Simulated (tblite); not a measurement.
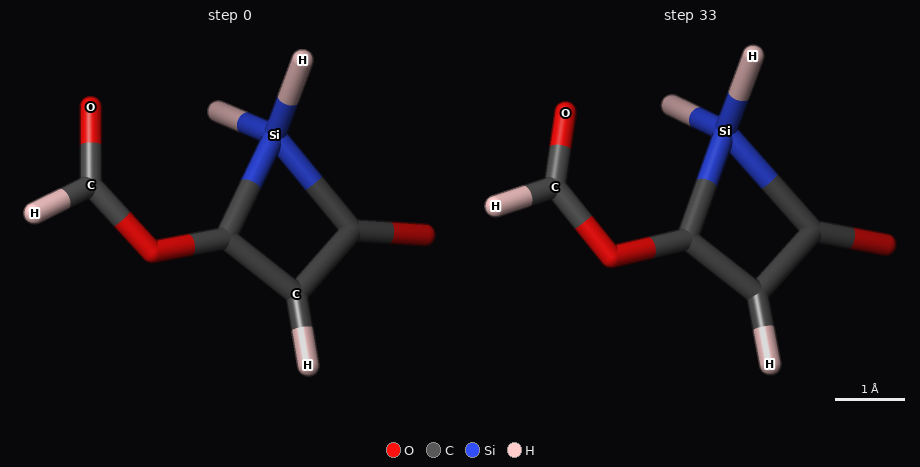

The structure of C4H4O3Si before (left) and after (right) a relaxation, at one scale.

The picture is a stick view, seen at a tilt.

All numbers below come from tblite, GFN2-xTB geometry optimisation, gas phase. 

> Describe what moved and what it gained.

The largest move after the best rigid fit is that of an O atom, 0.25 Å. Largest moves by element: O 0.25 Å, Si 0.16 Å, H 0.15 Å, C 0.07 Å. Among the contacts that change: O–Si 3.081 → 2.682 Å, C–Si 1.812 → 1.969 Å, C–O 1.291 → 1.364 Å, C–Si 1.937 → 1.902 Å. Among the angles between lasting bonds that change: O–C–Si 129.6° → 139.0°, C–O–C 121.1° → 114.1°, C–C–O 135.6° → 129.3°. After 33 geometry steps the energy has fallen by 0.534 eV. The run took 0.64 s on 1 thread of Intel(R) Xeon(R) Processor @ 2.50GHz, on a shared host.
